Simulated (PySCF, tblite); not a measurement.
# C3H9FO3Si3: geometry, infrared bands and NMR shifts

What infrared bands and NMR shifts should C3H9FO3Si3 (`O=C(O)[SiH2]/C(F)=C/[SiH2]O[SiH3]`) show?

Computed with tblite 0.8.0 and PySCF 2.14.0, with density-fitted response routines of our own, on a single molecule in the gas phase. Atoms count from 0, in the outputs and in this text.

## 1. The molecule as given

19 atoms, charge 0, multiplicity 1; geometry from: force field or distance geometry start.

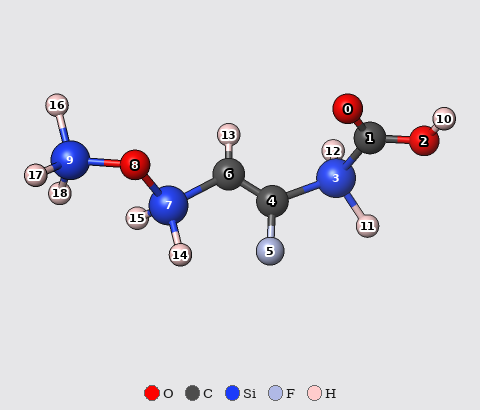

The starting geometry (oxygen red, carbon dark grey, silicon blue, fluorine light blue, hydrogen pink), atoms numbered.

## 2. Optimising the geometry with GFN2-xTB

The job: settings as JSON, then the geometry in Å.

```
{"job": {"kind": "relax", "xc": "GFN2-xTB", "basis": "xTB"}, "charge": 0, "multiplicity": 1}
O     -2.782900    -2.083200     0.129000
C     -3.416300    -1.015500    -0.059000
O     -4.795400    -1.043500     0.083100
Si    -2.647900     0.595700    -0.482200
C     -0.988600     0.783400     0.279700
F     -0.906300     1.500600     1.443400
C      0.128500     0.304300    -0.221000
Si     1.703100     0.623500     0.703800
O      2.641300    -0.806800     0.895900
Si     4.256000    -0.545300     0.372100
H     -5.252400    -1.932100     0.315000
H     -3.479300     1.691800     0.085100
H     -2.659500     0.808700    -1.922300
H      0.109600    -0.267400    -1.138600
H      1.436200     1.200000     2.029700
H      2.410900     1.633200    -0.086000
H      4.585200    -1.440500    -0.768000
H      5.214500    -0.858200     1.443800
H      4.433500     0.860600    -0.080500
```

Started as:

```console
$ OMP_NUM_THREADS=1 python probes_run.py task.json out
```

The driver reads the jobs from task.json and runs them one after another.

The program printed:

```text
step      E/eV     max force
  0    -902.26299    5.614
  1    -902.63251    5.067
  2    -902.87120    1.277
  3    -902.94709    0.857
  4    -903.06404    0.666
  5    -903.10402    0.587
  6    -903.17187    0.813
  7    -903.21246    0.665
  8    -903.23835    0.503
  9    -903.25995    0.443
 10    -903.28233    0.474
 11    -903.31149    0.524
 12    -903.34457    0.504
 13    -903.37505    0.370
 14    -903.39388    0.278
 15    -903.40507    0.207
 16    -903.41675    0.240
 17    -903.42871    0.337
 18    -903.44318    0.465
 19    -903.45957    0.466
 20    -903.47298    0.307
 21    -903.48134    0.237
 22    -903.48719    0.187
 23    -903.49353    0.226
 24    -903.49999    0.196
 25    -903.50473    0.169
 26    -903.50773    0.130
 27    -903.51029    0.129
 28    -903.51294    0.130
 29    -903.51573    0.100
 30    -903.51858    0.111
 31    -903.52103    0.147
 32    -903.52418    0.136
 33    -903.52750    0.116
 34    -903.53150    0.149
 35    -903.53390    0.119
 36    -903.53739    0.121
 37    -903.53944    0.087
 38    -903.54082    0.056
 39    -903.54172    0.077
 40    -903.54275    0.092
 41    -903.54395    0.080
 42    -903.54518    0.075
 43    -903.54611    0.065
 44    -903.54673    0.052
 45    -903.54721    0.064
 46    -903.54769    0.060
 47    -903.54817    0.053
 48    -903.54861    0.052
 49    -903.54897    0.040
 50    -903.54926    0.039
 51    -903.54953    0.057
 52    -903.54986    0.059
 53    -903.55033    0.045
 54    -903.55078    0.055
 55    -903.55123    0.057
 56    -903.55164    0.056
 57    -903.55207    0.057
 58    -903.55260    0.068
 59    -903.55328    0.071
 60    -903.55419    0.077
 61    -903.55530    0.098
 62    -903.55646    0.096
 63    -903.55747    0.084
 64    -903.55829    0.068
 65    -903.55903    0.066
 66    -903.55991    0.080
 67    -903.56105    0.094
 68    -903.56233    0.119
 69    -903.56344    0.083
 70    -903.56421    0.062
 71    -903.56480    0.058
 72    -903.56542    0.085
 73    -903.56625    0.117
 74    -903.56742    0.110
 75    -903.56882    0.085
 76    -903.57014    0.095
 77    -903.57105    0.096
 78    -903.57175    0.058
 79    -903.57214    0.048
 80    -903.57246    0.046
 81    -903.57270    0.044
 82    -903.57303    0.053
 83    -903.57338    0.069
 84    -903.57370    0.053
 85    -903.57389    0.036
 86    -903.57399    0.027
 87    -903.57406    0.032
 88    -903.57413    0.030
 89    -903.57421    0.021
 90    -903.57430    0.026
 91    -903.57442    0.038
 92    -903.57459    0.056
 93    -903.57480    0.054
 94    -903.57499    0.037
 95    -903.57515    0.026
 96    -903.57526    0.027
 97    -903.57538    0.032
 98    -903.57554    0.036
 99    -903.57580    0.040
100    -903.57617    0.046
101    -903.57674    0.053
102    -903.57713    0.069
103    -903.57773    0.095
104    -903.57814    0.050
105    -903.57872    0.058
106    -903.57926    0.063
107    -903.57994    0.088
108    -903.58046    0.064
109    -903.58100    0.057
110    -903.58164    0.086
111    -903.58216    0.105
112    -903.58312    0.096
113    -903.58433    0.128
114    -903.58429    0.164
115    -903.58466    0.205
116    -903.58619    0.046
117    -903.58664    0.049
118    -903.58727    0.100
119    -903.58779    0.072
120    -903.58933    0.057
121    -903.58968    0.236
122    -903.59096    0.082
123    -903.59150    0.053
124    -903.59183    0.154
125    -903.59229    0.033
126    -903.59247    0.032
127    -903.59288    0.038
128    -903.59310    0.038
129    -903.59346    0.058
130    -903.59368    0.052
131    -903.59385    0.040
132    -903.59397    0.039
133    -903.59409    0.021
134    -903.59420    0.023
135    -903.59432    0.022
136    -903.59441    0.032
137    -903.59456    0.038
138    -903.59482    0.044
139    -903.59515    0.060
140    -903.59550    0.062
141    -903.59583    0.045
142    -903.59618    0.040
143    -903.59657    0.052
144    -903.59705    0.080
145    -903.59748    0.101
146    -903.59834    0.084
147    -903.59919    0.063
148    -903.59976    0.046
149    -903.60003    0.039
150    -903.60019    0.038
151    -903.60034    0.023
152    -903.60048    0.029
153    -903.60061    0.037
154    -903.60075    0.026
155    -903.60084    0.019
156    -903.60089    0.013
157    -903.60093    0.019
158    -903.60100    0.022
159    -903.60109    0.026
160    -903.60121    0.028
161    -903.60136    0.034
162    -903.60151    0.037
163    -903.60167    0.041
164    -903.60182    0.030
165    -903.60194    0.028
166    -903.60201    0.024
167    -903.60207    0.017
168    -903.60212    0.019
169    -903.60220    0.020
170    -903.60233    0.027
171    -903.60252    0.032
172    -903.60281    0.041
173    -903.60313    0.044
174    -903.60339    0.034
175    -903.60361    0.033
176    -903.60384    0.041
177    -903.60416    0.045
178    -903.60458    0.058
179    -903.60502    0.056
180    -903.60543    0.054
181    -903.60582    0.053
182    -903.60626    0.058
183    -903.60683    0.061
184    -903.60762    0.069
185    -903.60866    0.099
186    -903.60954    0.213
187    -903.61063    0.102
188    -903.61169    0.199
189    -903.61286    0.079
190    -903.61340    0.084
191    -903.61405    0.074
192    -903.61463    0.061
193    -903.61540    0.044
194    -903.61581    0.094
195    -903.61652    0.063
196    -903.61692    0.041
197    -903.61747    0.054
198    -903.61777    0.043
199    -903.61827    0.070
200    -903.61854    0.042
201    -903.61871    0.075
202    -903.61895    0.045
203    -903.61932    0.046
204    -903.61980    0.065
205    -903.62017    0.043
206    -903.62060    0.046
207    -903.62127    0.045
208    -903.62193    0.088
209    -903.62226    0.149
210    -903.62310    0.062
211    -903.62355    0.048
212    -903.62425    0.056
213    -903.62487    0.064
214    -903.62564    0.058
215    -903.62628    0.077
216    -903.62671    0.055
217    -903.62701    0.056
218    -903.62726    0.046
219    -903.62747    0.038
220    -903.62760    0.024
221    -903.62769    0.035
222    -903.62778    0.027
223    -903.62787    0.020
224    -903.62793    0.017
225    -903.62800    0.015
226    -903.62807    0.016
227    -903.62814    0.018
228    -903.62822    0.023
229    -903.62831    0.023
230    -903.62841    0.039
231    -903.62852    0.030
232    -903.62867    0.032
233    -903.62884    0.040
234    -903.62903    0.037
235    -903.62924    0.055
236    -903.62936    0.036
237    -903.62959    0.037
238    -903.62977    0.032
239    -903.63001    0.038
240    -903.63033    0.036
241    -903.63048    0.031
242    -903.63063    0.023
243    -903.63085    0.034
244    -903.63100    0.027
245    -903.63122    0.042
246    -903.63143    0.046
247    -903.63166    0.042
248    -903.63180    0.053
249    -903.63202    0.021
250    -903.63217    0.017
251    -903.63227    0.023
252    -903.63235    0.019
253    -903.63243    0.023
254    -903.63248    0.016
255    -903.63254    0.022
256    -903.63264    0.030
257    -903.63271    0.036
258    -903.63279    0.032
259    -903.63285    0.023
260    -903.63294    0.031
261    -903.63308    0.033
262    -903.63331    0.036
263    -903.63348    0.047
264    -903.63364    0.033
265    -903.63379    0.030
266    -903.63400    0.023
267    -903.63410    0.023
268    -903.63420    0.021
269    -903.63428    0.025
270    -903.63436    0.021
271    -903.63448    0.022
272    -903.63463    0.023
273    -903.63480    0.024
274    -903.63495    0.022
275    -903.63505    0.025
276    -903.63513    0.017
277    -903.63517    0.014
278    -903.63520    0.012
279    -903.63523    0.015
280    -903.63525    0.012
281    -903.63526    0.012
282    -903.63527    0.007
```

Run time: 2.7 s. Hardware: 1 thread of Arm Neoverse V2, shared host; peak memory 0.18 GiB.

Along the way: (not every step is listed)

```tsv
step	energy from step 0 (eV)	largest force (eV/Å)
0	0.0000	5.6141
1	-0.3695	5.0671
2	-0.6082	1.2767
3	-0.6841	0.8567
4	-0.8011	0.6659
5	-0.8410	0.5873
6	-0.9089	0.8128
7	-0.9495	0.6654
8	-0.9754	0.5027
34	-1.2685	0.1493
60	-1.2912	0.0772
86	-1.3110	0.0266
112	-1.3201	0.0961
138	-1.3318	0.0439
164	-1.3388	0.0305
190	-1.3504	0.0840
216	-1.3637	0.0550
242	-1.3676	0.0233
268	-1.3712	0.0208
277	-1.3722	0.0136
278	-1.3722	0.0124
279	-1.3722	0.0148
280	-1.3723	0.0122
281	-1.3723	0.0122
282	-1.3723	0.0073
```

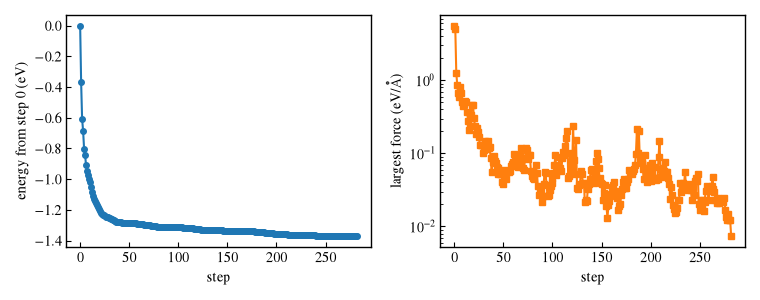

Energy and force, step by step.

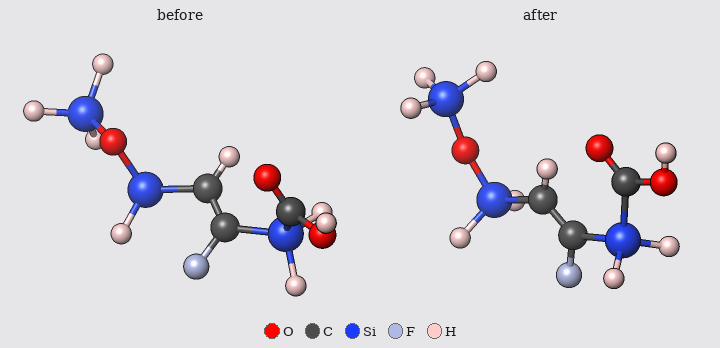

The geometry before (left) and after (right).

Distances of close pairs at the start and the end, largest changes first:

```tsv
bond	before (Å)	after (Å)	change (Å)
Si7–O8	1.721	1.618	-0.103
O8–Si9	1.718	1.619	-0.098
C1–Si3	1.835	1.921	+0.086
Si3–C4	1.835	1.891	+0.056
O2–H10	1.026	0.974	-0.052
O0–C1	1.256	1.205	-0.050
C1–O2	1.387	1.337	-0.050
C6–Si7	1.854	1.887	+0.033
```

The end geometry stands in the next job.

## 3. Harmonic vibrations with GFN2-xTB

The job: settings as JSON, then the geometry in Å.

```
{"job": {"kind": "ir", "xc": "GFN2-xTB", "basis": "xTB"}, "charge": 0, "multiplicity": 1}
O     -1.721444    -1.920605    -0.383706
C     -2.694804    -1.209562    -0.380266
O     -3.907143    -1.673913    -0.700352
Si    -2.803518     0.658071     0.055850
C     -1.049511     1.309693     0.331561
F     -1.024359     2.651413     0.610897
C      0.106020     0.655196     0.291994
Si     1.793259     1.444734     0.590796
O      2.918090     0.286017     0.482941
Si     3.664750    -1.144629     0.347494
H     -3.874859    -2.621869    -0.922221
H     -3.610453     0.775576     1.273508
H     -3.454950     1.325786    -1.072936
H      0.044610    -0.400403     0.069544
H      1.887179     1.988969     1.944571
H      2.110078     2.414202    -0.457463
H      2.915070    -1.969798    -0.597596
H      3.690552    -1.740965     1.682095
H      5.001629    -0.818662    -0.143844
```

The program printed:

```text
mode    cm-1     km/mol
  1       9.4      0.52
  2      10.3      0.04
  3      17.2      0.27
  4      26.0      0.55
  5      36.1      0.98
  6      50.6      7.14
  7      69.2      0.50
  8     114.5      0.09
  9     126.3      5.75
 10     183.7      4.42
 11     215.9      7.78
 12     264.5      2.47
 13     322.3      3.10
 14     373.8     17.50
 15     387.4      0.44
 16     460.5     45.52
 17     519.4    180.72
 18     544.1      2.24
 19     554.6     17.54
 20     590.7     46.55
 21     598.2     15.99
 22     602.5     61.22
 23     610.7     61.86
 24     654.9    373.97
 25     697.7    117.42
 26     704.7    138.27
 27     738.1    255.69
 28     747.2    185.47
 29     761.6    154.49
 30     769.2     81.94
 31     775.3    313.16
 32     777.3    168.84
 33     786.3    459.29
 34     825.9    245.08
 35     834.8     20.80
 36    1021.9    195.61
 37    1109.4    739.79
 38    1116.7    228.82
 39    1205.2     69.79
 40    1218.8      1.32
 41    1632.7     42.46
 42    1757.2    267.92
 43    2245.2     27.58
 44    2249.5    269.71
 45    2255.7    558.39
 46    2261.6    387.53
 47    2262.6    309.15
 48    2265.5    254.33
 49    2280.8     78.51
 50    3074.4      3.36
 51    3365.8     14.46
```

Wall time 0.96 s (1 thread of Arm Neoverse V2, shared host); peak memory 0.18 GiB.

Which atoms move in the most intense modes:

```tsv
cm⁻¹	km/mol	atoms
655	374.0	H11 25 %, H12 24 %, O0 14 %, C1 13 %
775	313.2	H15 24 %, H14 23 %, H18 22 %, H16 10 %
786	459.3	H17 22 %, C6 18 %, Si7 16 %, H16 14 %
1109	739.8	O8 77 %
2250	269.7	H11 74 %
2256	558.4	H17 43 %, H16 34 %, H15 16 %
2262	387.5	H18 40 %, H16 20 %, H12 17 %, H17 15 %
2263	309.1	H12 58 %, H14 19 %
```

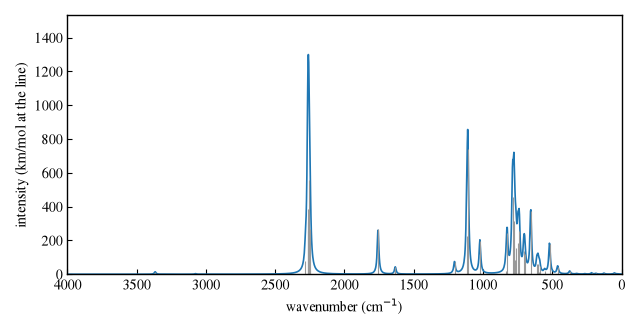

The infrared spectrum from these modes, unscaled. Lines are broadened to a width of 14 cm⁻¹ (Lorentzian).

[end of part 1 of 2]
